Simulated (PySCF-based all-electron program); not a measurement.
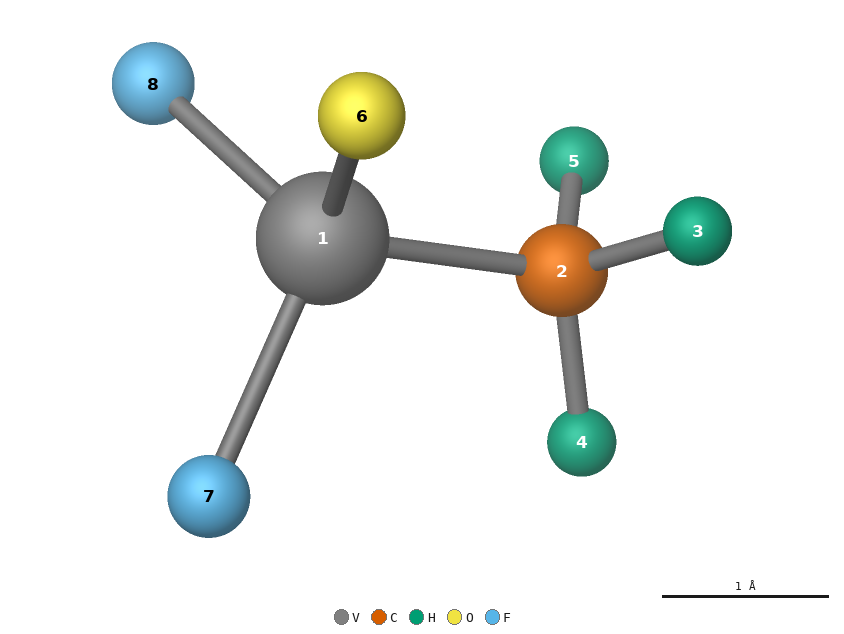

Figure drawn from computed geometries-based all-electron program.

The atoms are numbered. The species is neutral and a spin singlet. Geometry: a fixed input geometry, not necessarily a minimum.

Give these bond angles: C2–V1–O6, C2–V1–F7, O6–V1–F7, F7–V1–F8, V1–C2–H3, V1–C2–H4, V1–C2–H5, H3–C2–H4, H3–C2–H5, H4–C2–H5.

```csv
angle,degrees
C2–V1–O6,108.5
C2–V1–F7,108.5
O6–V1–F7,110.4
F7–V1–F8,110.4
V1–C2–H3,110.5
V1–C2–H4,110.5
V1–C2–H5,110.5
H3–C2–H4,108.4
H3–C2–H5,108.4
H4–C2–H5,108.4
```
